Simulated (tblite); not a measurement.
AlF$_{3}$ (charge −1): frequency calculation

The run: frequency calculation of AlF$_{3}$, charge −1, multiplicity 2, SMILES [F][Al-]([F])[F]. Method and program: GFN2-xTB harmonic vibrations, gas phase (tblite 0.8.0).

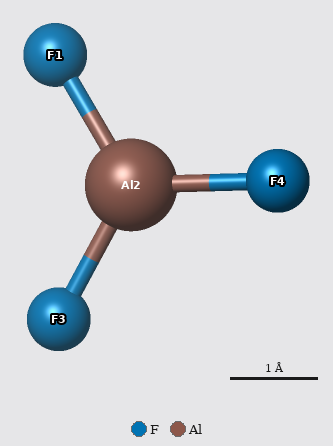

**Figure 1.** The input geometry (ball-and-stick view, seen at a tilt; atoms are numbered from 1 in the order of the input). Sticks mark near contacts.

The input:
```
{"job": {"kind": "ir", "xc": "GFN2-xTB", "basis": "xTB"}, "charge": -1, "multiplicity": 2}
F     -0.865684    -1.530636    -0.020708
Al     0.006876     0.009742    -0.021611
F      1.777403    -0.005332    -0.012237
F     -0.878171     1.545318    -0.036484
```

The first line tells a small driver script what to run in tblite; the rest is the geometry in Å.

Hardware: 1 CPU thread, shared host.

Launched with:
```bash
OMP_NUM_THREADS=1 python <driver script> task.json out
```

Log:
```
mode    cm-1     km/mol
  1      51.9      6.66
  2      59.6      6.77
  3     129.6      6.49
  4     416.4      0.06
  5     541.6    220.73
  6     542.0    223.14
ZPE 10.414  H(298)-E 28.230  G(298)-E -64.943 kJ/mol  S 312.50 J/(mol K)
```

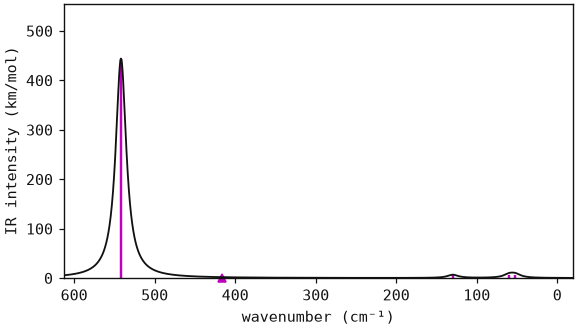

**Figure 2.** Harmonic infrared spectrum, unscaled: sticks (degenerate modes added up, dark ones marked on the axis) with a Lorentzian envelope of 16 cm⁻¹ full width, scaled to the tallest stick. 6 modes from 52 to 542 cm⁻¹, none imaginary. The strongest line is at 542 cm⁻¹ (444 km/mol). All modes, in cm⁻¹ (km/mol): 52 (6.7), 60 (6.8), 130 (6.5), 416 (0.1), 542 (221), 542 (223).

Summary:

| quantity | value |
| --- | --- |
| outcome | converged |
| total energy | −427.0668 eV |
| zero-point energy | 2.4890 kcal/mol |
| peak memory | 0.33 GiB |

Timing: the GFN2-xTB harmonic vibrations run behind this (4 atoms in its input) needed 0.09 s of wall time on one thread of Intel Xeon at 2.8 GHz. The machine was shared with other jobs, which can slow a run.
